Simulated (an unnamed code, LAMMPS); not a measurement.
# A ladder of settings on glassy 61Al2O3-39P2O5 (mol %) (104 atoms), part 3 of 3

Aim: see how far forces, energy, pressure and gap of glassy 61Al2O3-39P2O5 (mol %) (104 atoms) move when the settings change, and what each change costs. A setting counts as converged where the r.m.s. difference of forces stays under 1 % of the r.m.s. force.

unnamed code; Kohn-Sham DFT, PBE, PAW (set soft_2), plane waves.

The cell: 22 Al, 14 P and 68 O. The quench rate of 50 K/ps far exceeds what a furnace or splat quench reaches. The network of bonds at the start is that of the classical potential that made the cell. The Brillouin zone is sampled at Γ only, in a cell whose shortest periodic width is 11 Å.

So far. Step 8 (Functional PBE0): Forces differ from the reference by 249 meV/Å r.m.s., 20 % of their size; the pressure by -5.9 GPa and the gap by +2.5 eV. It took 5.2 min and 16 cycles; the reference's time can't be set against it, since the two runs asked for unlike analyses. Step 9 (RPW86 exchange with PBE correlation+rVV10): Forces differ from the reference by 109 meV/Å r.m.s., 8.5 % of their size; the pressure by +0.025 GPa and the gap by -0.18 eV.

## 10. Changed: basis.xc_grid = 3 and crystal.symmetry.detect = false

Changed here: basis.xc_grid = 3 and crystal.symmetry.detect = false.

This step: Kohn-Sham DFT, PBE, PAW (set soft_2), plane waves (unnamed code).

Input file input.yaml:

```yaml
crystal:
  lattice:
    - [10.78857, 0.0, 0.0]
    - [0.0, 10.78857, 0.0]
    - [0.0, 0.0, 10.78857]
  atoms:
    [... the 104 atom lines of step 3 ...]
  symmetry: { detect: false }
kpoints:
  mp_grid: { grid: [1, 1, 1] }
hamiltonian:
  xc: pbe
scf:
  occupations: { method: fixed }
output:
  forces: true
  stress: true
  populations: true
  dos:
    method: { smearing: { sigma: 0.08 } }
    de: 0.1
    projected: { site_lists: { Al: [Al], O: [O], P: [P] } }
  eigenvalues: true
basis:
  xc_grid: 3
```

Run with:

```bash
$ dft run input.yaml --threads 4 --pin off --max-ram 8192MiB --backend cpu --events-out ev --progress --plain --runs-dir out
```

Numbers of over 12 decimals in the logs are rounded to 6 here.

Output:

```text
[...]
Crystal: 104 atoms, lattice volume = 1255.717 Å³
Basis set: ecut = 420 eV, 24573 PW (Γ), exchange–correlation on 225×225×225 points (27 copies of the dense FFT grid, shifted against one another)
Bands: 376, of which v1, the nominal top of the filled ones, is band 272 counted from 1 (271 counted from 0)
Symmetry: 1 space group operations
k-points: 1
[...]
SCF iter   1: F=—  HF=-61078.093887 eV  |F-HF|=—  |Δ(HF+E_count)|=         —  Δρ=2.67e-3  dr2=1.40e-1  ethr=1.77e-3  ⟨swp⟩=6.0  Hψ=1504  notcnv=0  defer=102
[...]
SCF iter   8: F=—  HF=-61078.080054 eV  |F-HF|=—  |Δ(HF+E_count)|=   1.23e-6  Δρ=6.11e-6  dr2=3.90e-7  ethr=3.21e-10  ⟨swp⟩=3.0  Hψ=530  notcnv=0  defer=102
SCF iter   9: F=-61078.080054 eV  HF=-61078.080054 eV  |F-HF|=2.03e-8  |Δ(HF+E_count)|=   6.45e-8  Δρ=1.85e-6  dr2=4.21e-8  ethr=1.84e-11  ⟨swp⟩=21.0  Hψ=2989  notcnv=0
SCF 1 converged in 9 iterations: F = -61078.080054 eV  dr2 = 4.21e-8
[...]
SCF converged after 9 iterations
Free energy (F): -61078.080054 eV
[...]
Internal energy: -61078.080054 eV  (E = F + TS)
E sigma→0 (E₀):  -61078.080054 eV
Fermi energy:    4.462780 eV
[...]
Σ components = -61078.080054   (vs F -61078.080054, Δ=0.00e0)
--- Forces (eV/Å), atoms counted from 1 ---
  atom   1  Al     1.46919409     0.39459218    -0.44987587
  atom   2  Al    -1.01737052     0.55986615    -0.46637504
  atom   3  Al    -2.43187542     1.97430335    -2.63118319
  atom   4  Al    -0.61744093    -1.96317801    -2.04362671
[...]
atom 104  O      1.64334889    -1.15143702    -1.03763945
  max |Σ_I F_I| component: 3.83e-5 eV/Å
--- Stress (GPa, compression-positive) ---
        6.483202       0.585681      -1.031146
        0.585688       4.769052       0.316466
       -1.031155       0.316470       6.721015
  P = ⅓ Tr σ = 5.9911 GPa (59.911 kbar)
--- Band table (eV) ---
[...]
--- Löwdin populations: 104 sites ---
  site symbol       q [e]
     0     Al      1.6465
     1     Al      1.6025
     2     Al      1.6131
[...]
103      O      6.7981
  spilling = 0.013416 (of n_electrons = 544.000000)
```

Elapsed: 22 s, on 4 threads of Arm Neoverse V1, shared host; peak memory 1.8 GiB; 85 s of CPU time.

Forces differ from the reference by 0.011 meV/Å r.m.s., 8.0e-4 % of their size, well within a tolerance of 1 %.

## 11. The ladder side by side

Differences are against the plane-wave reference (Kohn-Sham DFT, PBE, PAW (set soft_2), plane waves), whose r.m.s. force component is 1.28 eV/Å. Energies are set beside the reference only for runs with its functional, potentials and electron count. The program adds a Pulay correction for the finite basis to its stress, so pressure follows the cutoff otherwise than in a code without one. Times are for 4 threads of Arm Neoverse V1, shared host. The reference's time includes grids, which some other runs skip.

```
                                                  run  Δ force, r.m.s. (meV/Å)  share of r.m.s. force (%)  Δ energy (meV/atom)  Δ pressure (GPa)  Δ gap (eV)  cycles     time  host memory (GiB)
                                            reference                        -                          -                    -                 -           -       9     26 s                1.6
                                        cutoff 500 eV                     1.09                     0.0851                -3.37            0.0232      0.0011       9     25 s                1.9
                                      functional RPBE                     61.7                       4.83                    -              3.66       0.141       9     21 s                1.6
                                      functional BLYP                     36.0                       2.81                    -              1.78      0.0628      10     22 s                1.6
                             support functions medium                    0.968                     0.0758                -5.07            0.0172      4.0e-4      13  2.4 min                2.8
                                      functional PBE0                      249                       19.5                    -             -5.86        2.52      16  5.2 min                3.9
            rPW86 exchange with PBE correlation+rVV10                      109                       8.53                    -            0.0249      -0.184      10     32 s                2.0
basis.xc_grid = 3 and crystal.symmetry.detect = false                    0.011                     8.0e-4                    -                 0           0       9     22 s                1.8
```

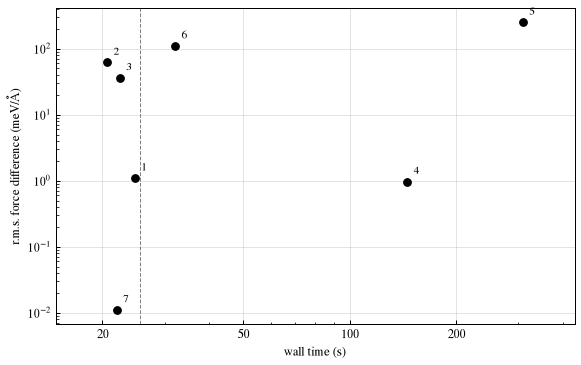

Force difference from the reference against wall time; the dashed line marks the reference's time. Points: 1 cutoff 500 eV; 2 functional RPBE; 3 functional BLYP; 4 support functions medium; 5 functional PBE0; 6 rPW86 exchange with PBE correlation+rVV10; 7 basis.xc_grid = 3 and crystal.symmetry.detect = false.

## 12. The reference in detail

The comparisons rest on this run, so its electronic structure is set out here.

Neighbours are counted within 2.19 Å (O-Al), 1.98 Å (O-P).

Length of the force by element and coordination:

| element | coordination | atoms | mean length of the force (eV/Å) | spread | least | most |
| --- | --- | --- | --- | --- | --- | --- |
| Al | all | 22 | 2.18 | 0.809 | 1.22 | 4.09 |
| Al | 4 | 21 | 2.21 | 0.815 | 1.22 | 4.09 |
| Al | 5 | 1 | 1.52 | 0 | 1.52 | 1.52 |
| O | all | 68 | 1.79 | 0.856 | 0.232 | 3.89 |
| O | 1 | 1 | 1.81 | 0 | 1.81 | 1.81 |
| O | 2 | 57 | 1.82 | 0.869 | 0.298 | 3.89 |
| O | 3 | 10 | 1.62 | 0.804 | 0.232 | 2.87 |
| P | all | 14 | 2.76 | 1.11 | 0.626 | 4.41 |

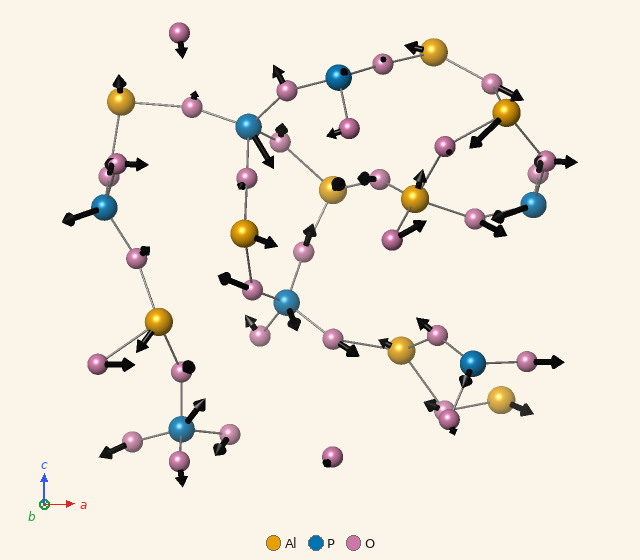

Forces as arrows; the longest in the cell is 4.41 eV/Å. Drawn is a slice 4 Å thick, seen along the normal of the ac plane. Bonds to atoms that aren't drawn are left out.

Löwdin charges by element and coordination (they lack the spilled electrons, 0.070 e an atom on average):

```
element  coordination  atoms  mean charge (e)  spread   least    most
     Al           all     22             1.38  0.0235    1.31    1.42
     Al             4     21             1.38  0.0182    1.35    1.42
     Al             5      1             1.31       0    1.31    1.31
      O           all     68           -0.804  0.0434  -0.928  -0.721
      O             1      1           -0.785       0  -0.785  -0.785
      O             2     57             -0.8  0.0415  -0.928  -0.724
      O             3     10           -0.830  0.0464  -0.866  -0.721
      P           all     14             2.26   0.013    2.24    2.29
```

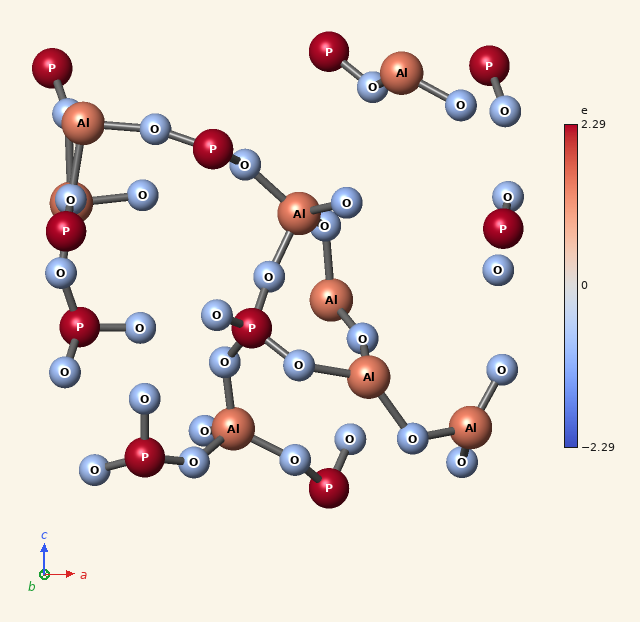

Atoms coloured by Löwdin charge. Drawn is a slice 4 Å thick, seen along the normal of the ac plane. Bonds to atoms that aren't drawn are left out.

Density of states as counts of states in windows of 1 eV (from the Fermi level), total and the larger projections:

```csv
from (eV),to (eV),total,O p,Al p
-14,-13,0.0,0.0,0.0
-13,-12,3.7,2.2,0.1
-12,-11,2.3,1.4,0.1
-11,-10,3.5,2.2,0.1
-10,-9,17.8,11.4,0.8
-9,-8,18.8,13.2,0.8
-8,-7,31.7,23.1,1.5
-7,-6,38.2,28.7,2.5
-6,-5,31.0,25.6,2.0
-5,-4,54.7,47.5,2.7
-4,-3,66.1,60.2,2.1
-3,-2,57.8,54.4,1.0
-2,-1,56.0,53.5,1.1
-1,0,25.8,24.6,0.6
0,1,0.6,0.6,0.0
1,3,0.0,0.0,0.0
3,4,2.0,0.1,0.2
4,5,5.7,0.7,1.1
```

With fixed occupations the program's Fermi level is the highest filled level; weight inside the gap is the broadening of levels at its edges.

Between -24 and -14 eV lie 136 more states.

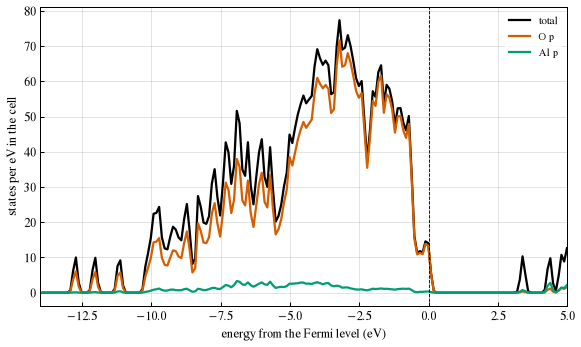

Total and projected density of states, with the broadening of the input.

The levels nearest the highest filled one (over half full), pooled over k-points and spins:

```csv
level less the highest filled one (eV),occupation
-0.659,2
-0.616,2
-0.470,2
-0.292,2
-0.121,2
0,2
3.40,0
4.36,0
4.78,0
4.99,0
5.13,0
5.22,0
```

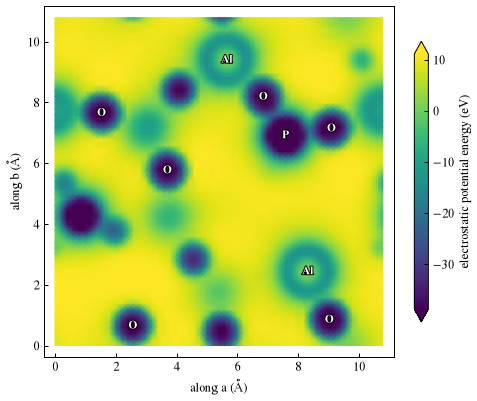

Electrostatic potential energy in the ab plane at fractional z = 0.347, with atoms of Al and P and O within 0.2 Å of it. With pseudopotentials it is smooth inside the atoms' cores, unlike the true potential. The map starts off the cell's origin, so that atoms lie inside it.

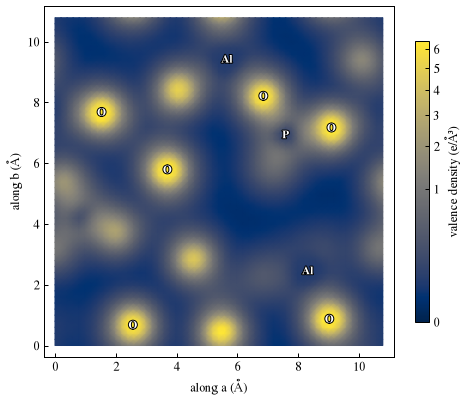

Valence density in the ab plane at fractional z = 0.347, with atoms of Al and P and O within 0.2 Å of it. It is the smooth field of the valence electrons, not physical close to the nuclei. The map starts off the cell's origin, so that atoms lie inside it. The colour scale is stretched toward low values.

Mean Löwdin charges: Al +1.38, O -0.80, P +2.26 e (they miss 1.3 % of the electrons, so they add up to more than the cell's charge).

## 13. Distances and neighbours

These statistics describe the geometry on which the runs were made.

Density 2.80 g/cm³, 12.07 Å³ an atom.

g(r), total and by pair (bins of 0.2 Å):

| r (Å) | total | O-O | O-Al | O-P | Al-Al | Al-P | P-P |
| --- | --- | --- | --- | --- | --- | --- | --- |
| 1.40 | 0.42 | 0.00 | 0.00 | 2.41 | 0.00 | 0.00 | 0.00 |
| 1.60 | 2.21 | 0.00 | 1.46 | 10.25 | 0.00 | 0.00 | 0.00 |
| 1.80 | 1.85 | 0.00 | 6.71 | 0.00 | 0.00 | 0.00 | 0.00 |
| 2.00 | 0.34 | 0.00 | 1.23 | 0.00 | 0.00 | 0.00 | 0.00 |
| 2.20 | 0.06 | 0.04 | 0.14 | 0.00 | 0.00 | 0.00 | 0.00 |
| 2.40 | 0.82 | 1.79 | 0.18 | 0.00 | 0.00 | 0.00 | 0.00 |
| 2.60 | 1.01 | 2.24 | 0.10 | 0.00 | 0.60 | 0.00 | 0.00 |
| 2.80 | 1.06 | 2.02 | 0.47 | 0.07 | 1.03 | 0.21 | 0.00 |
| 3.00 | 1.03 | 1.53 | 0.29 | 0.29 | 1.17 | 3.19 | 0.54 |
| 3.20 | 1.02 | 0.87 | 0.59 | 0.52 | 2.42 | 4.92 | 0.52 |
| 3.40 | 0.96 | 0.73 | 1.02 | 1.35 | 1.63 | 0.86 | 0.00 |
| 3.60 | 0.81 | 0.47 | 1.14 | 1.28 | 0.49 | 0.74 | 0.38 |
| 3.80 | 1.07 | 0.62 | 1.48 | 1.77 | 0.43 | 1.02 | 0.35 |
| 4.00 | 1.13 | 0.64 | 1.73 | 1.70 | 0.27 | 1.01 | 0.64 |
| 4.20 | 1.24 | 0.87 | 1.65 | 1.63 | 0.82 | 0.65 | 2.60 |
| 4.40 | 1.04 | 0.87 | 1.36 | 0.87 | 0.95 | 1.18 | 1.57 |
| 4.60 | 1.00 | 1.15 | 0.81 | 0.77 | 0.67 | 1.31 | 2.70 |
| 4.80 | 1.05 | 1.40 | 0.80 | 0.71 | 1.26 | 0.63 | 0.66 |
| 5.00 | 1.08 | 1.38 | 0.84 | 0.73 | 1.58 | 0.91 | 0.62 |
| 5.20 | 0.99 | 1.33 | 0.55 | 0.82 | 1.07 | 0.91 | 1.12 |

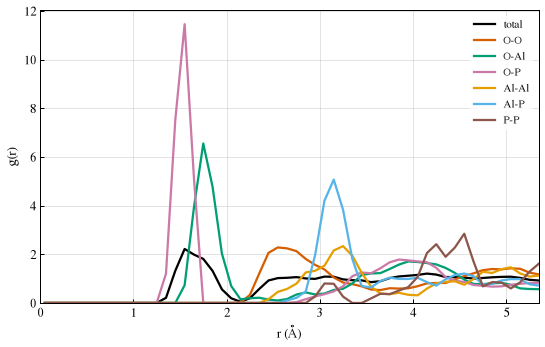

Pair distribution functions, lightly smoothed.

Bonds by pair of elements; cutoffs follow the first minimum of g(r), held within bounds set by covalent radii, and pairs that aren't listed don't count as bonded:

```
pair A-B  cutoff (Å)  bonds  mean length (Å)  spread (Å)  shortest (Å)  B about A  A about B
    O-Al        2.19     89             1.79       0.091          1.62       1.31       4.04
     O-P        1.98     56             1.52       0.027          1.48      0.824          4
```

How many atoms have how many bonded neighbours:

| element | mean | 1 | 2 | 3 | 4 | 5 |
| --- | --- | --- | --- | --- | --- | --- |
| Al | 4.04 | 0 | 0 | 0 | 21 | 1 |
| O | 2.13 | 1 | 57 | 10 | 0 | 0 |
| P | 4 | 0 | 0 | 0 | 14 | 0 |

Bond angles, per cent of each kind in bins of 5°:

| angle (°) | O-Al-O | O-P-O | Al-O-P | Al-O-Al |
| --- | --- | --- | --- | --- |
| 80–85 | 1.5 | 0.0 | 0.0 | 0.0 |
| 85–90 | 5.1 | 0.0 | 0.0 | 3.1 |
| 90–95 | 7.3 | 0.0 | 0.0 | 6.2 |
| 95–100 | 17.6 | 2.4 | 0.0 | 6.2 |
| 100–105 | 19.1 | 22.6 | 0.0 | 3.1 |
| 105–110 | 9.6 | 27.4 | 1.9 | 3.1 |
| 110–115 | 11.0 | 31.0 | 0.0 | 12.5 |
| 115–120 | 8.8 | 14.3 | 1.9 | 15.6 |
| 120–125 | 5.1 | 1.2 | 3.8 | 3.1 |
| 125–130 | 4.4 | 1.2 | 0.0 | 9.4 |
| 130–135 | 2.2 | 0.0 | 13.2 | 18.8 |
| 135–140 | 5.9 | 0.0 | 17.0 | 0.0 |
| 140–145 | 0.7 | 0.0 | 15.1 | 0.0 |
| 145–150 | 0.0 | 0.0 | 11.3 | 3.1 |
| 150–155 | 0.0 | 0.0 | 7.5 | 9.4 |
| 155–160 | 0.0 | 0.0 | 7.5 | 3.1 |
| 160–165 | 0.0 | 0.0 | 9.4 | 3.1 |
| 165–170 | 1.5 | 0.0 | 3.8 | 0.0 |
| 170–175 | 0.0 | 0.0 | 5.7 | 0.0 |
| 175–180 | 0.0 | 0.0 | 1.9 | 0.0 |

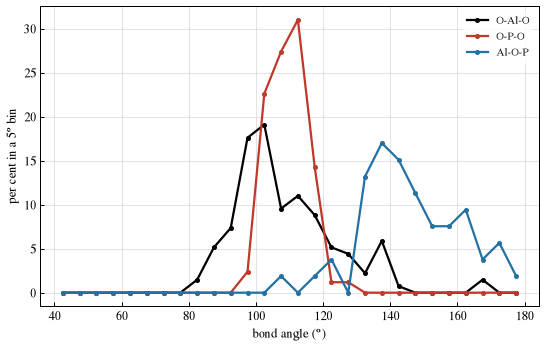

Distributions of the most common bond angles.

Bond angles (no mean is given where the spread exceeds 20°):

| angle | count | mean (°) | spread (°) |
| --- | --- | --- | --- |
| O-Al-O | 136 | 109 | 15.2 |
| O-P-O | 84 | 109 | 5.4 |
| Al-O-P | 53 | 146 | 14.9 |
| Al-O-Al | 32 | 123 | 20 |
| P-O-P | 2 | 157 | 1.5 |

Oxygen atoms by the number of network formers (Si, P, Ge, B, Al, As, Ga) bound to them:

| network formers bound to O | O atoms | per cent |
| --- | --- | --- |
| 0 | 0 | 0 |
| 1 | 1 | 1.5 |
| 2 | 57 | 83.8 |
| 3 | 10 | 14.7 |

Network units: each former by its oxygen neighbours and how many of them bridge to another former:

```
former  O neighbours  bridging O  atoms
     P             4           3      1
     P             4           4     13
    Al             4           4     21
    Al             5           5      1
```

Bond length by coordination (bonds to H left out):

```
element  coordination  atoms  mean bond length (Å)
     Al             4     21                  1.79
     Al             5      1                  1.84
      O             1      1                  1.49
      O             2     57                  1.65
      O             3     10                  1.82
```

Rings of the network by King's shortest-path rule, up to 12 atoms, one path for each pair of neighbours; H, halogens, alkali and alkaline-earth atoms are left out, and the last column divides by all other atoms, bonded or not:

| ring size (atoms) | rings | per network atom |
| --- | --- | --- |
| 4 | 1 | 0.01 |
| 6 | 3 | 0.029 |
| 8 | 14 | 0.135 |
| 10 | 29 | 0.279 |
| 12 | 19 | 0.183 |

First main peaks of g(r), for some of the pairs, lie near 2.5 Å (O-O), 1.8 Å (O-Al), 1.5 Å (O-P), 3.3 Å (Al-Al) and 3.1 Å (Al-P). With the cutoffs above, 95 % of Al atoms have 4, 84 % of O atoms have 2 and all P atoms have 4 bonded neighbours. The O-Al-O angle averages 109° with a spread of 15°. 84 % of the oxygens bridge two formers (P and Al) and 2 % are non-bridging; 15 % join three. The commonest Al unit has 4 oxygens, 4 of them shared with other formers (21 of 22 atoms). Rings of 10 atoms are the most common (44 % of those counted); sizes run from 4 to 12, where the search stops.

The surroundings of O46, which has 1 bonded neighbour where the commonest count for O is 2, nearest first, numbered as they follow in the input and with coordinates relative to it.

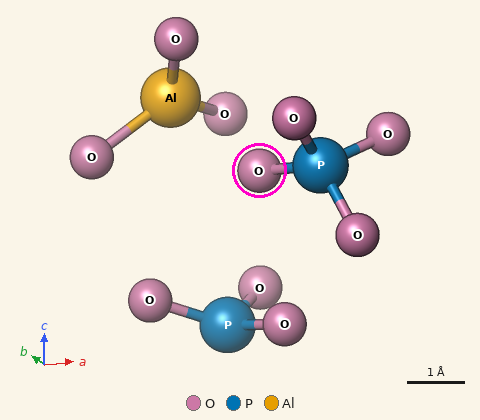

The atoms of the table, within 3.1 Å (arrows a, b, c point along x, y, z); some may hide others; the central atom is ringed.

| atom | x | y | z | distance (Å) | bonds | Löwdin charge (e) | Fx | Fy | Fz (eV/Å) |
| --- | --- | --- | --- | --- | --- | --- | --- | --- | --- |
| O46 | 0.00 | 0.00 | 0.00 | 0.00 | 1 | -0.78 | -1.58 | 0.73 | -0.49 |
| P36 | 0.72 | -1.27 | 0.32 | 1.49 | 4 | 2.25 | 1.64 | 2.64 | -0.23 |
| Al15 | -1.07 | 1.77 | 1.02 | 2.30 | 4 | 1.36 | -1.99 | -0.68 | -0.14 |
| O62 | 2.12 | -0.82 | 0.69 | 2.37 | 2 | -0.80 | 1.82 | 0.08 | 1.28 |
| O53 | -0.01 | -2.02 | 1.38 | 2.44 | 2 | -0.82 | -1.47 | -1.69 | 2.37 |
| O102 | 1.03 | -2.43 | -0.71 | 2.73 | 2 | -0.78 | -0.59 | -1.29 | -2.57 |
| O92 | 0.18 | -0.87 | -2.60 | 2.75 | 2 | -0.81 | -0.62 | -0.70 | 0.56 |
| O50 | -1.33 | 0.64 | 2.33 | 2.76 | 2 | -0.76 | 1.13 | -1.03 | 1.35 |
| O95 | 0.25 | 2.73 | 0.42 | 2.77 | 3 | -0.86 | 0.71 | -0.68 | 1.53 |
| P23 | -0.42 | 0.51 | -2.87 | 2.94 | 4 | 2.29 | 2.12 | -2.10 | -2.18 |
| O60 | 0.53 | 1.59 | -2.49 | 3.00 | 2 | -0.79 | 1.15 | 2.10 | 1.19 |
| O39 | -2.64 | 1.42 | 0.12 | 3.00 | 3 | -0.85 | -0.20 | 0.00 | -0.12 |
| O61 | -1.80 | 0.68 | -2.37 | 3.05 | 2 | -0.77 | -2.31 | 0.06 | 1.32 |

The column of bonds counts only the pairs O-Al within 2.19 Å, O-P within 1.98 Å; other neighbours, such as metal atoms beside each other in a compound, aren't counted, and periodic images can show an atom twice.

## 14. What came out

- free energy per atom: -587.2892 eV/atom
- pressure: 5.991 GPa
- r.m.s. force component: 1.278 eV/Å
- gap (highest filled to lowest empty level): 3.398 eV
- wall time of the 8 DFT runs: 10 min

What this shows: Tightening the reference moves its forces by 0.085 % with a cutoff of 500 eV, within the tolerance. No finished run tests a denser k-mesh on its own, so convergence there is open. Of the other numerical variants, basis.xc_grid = 3 and crystal.symmetry.detect = false (8.0e-4 %) and support functions medium (0.076 %) stay within 1 % of the reference. Among the changes of functional, dispersion, potentials or spin set against this reference, functional PBE0 moves the forces most, by 249 meV/Å r.m.s. (20 %). At 104 atoms the run with support functions medium takes roughly 5.7 times the time of plane waves (whose run also made extra analyses, so the like-for-like ratio is larger), in 13 SCF cycles against 9. In energy the support functions at preset levels lie below plane waves at 420 eV. Their grid holds more waves than that cutoff, so part of the difference is likely the reference's own basis error. The gap changes by +2.52 eV with PBE0.

The highest filled and lowest empty levels differ by 3.40 eV (at Γ alone); a semilocal functional tends to put such gaps too low. In a disordered cell it changes from sample to sample, and tail or defect levels can set it. With the cutoffs above, 95 % of Al atoms have 4, 84 % of O atoms have 2 and all P atoms have 4 bonded neighbours. 84 % of the oxygens bridge two formers (P and Al) and 2 % are non-bridging; 15 % join three.

Caveats: The force components of 1.3 eV/Å r.m.s. come partly from thermal motion and partly from the difference between the classical potential and DFT. The pressure of 6.0 GPa is that of one thermal frame, in which the classical model's bond lengths enter as well as the volume, without the kinetic term.

[Logs are printed without paths, hosts, clocks, repeated set-up lines and the standing remarks that a program may print on its own settings, such as how far it seeks lower states.]

[Hosts, paths, dates, database ids (printed as entryN), source tags and the programs' standing remarks are cut or masked in the printed files.]
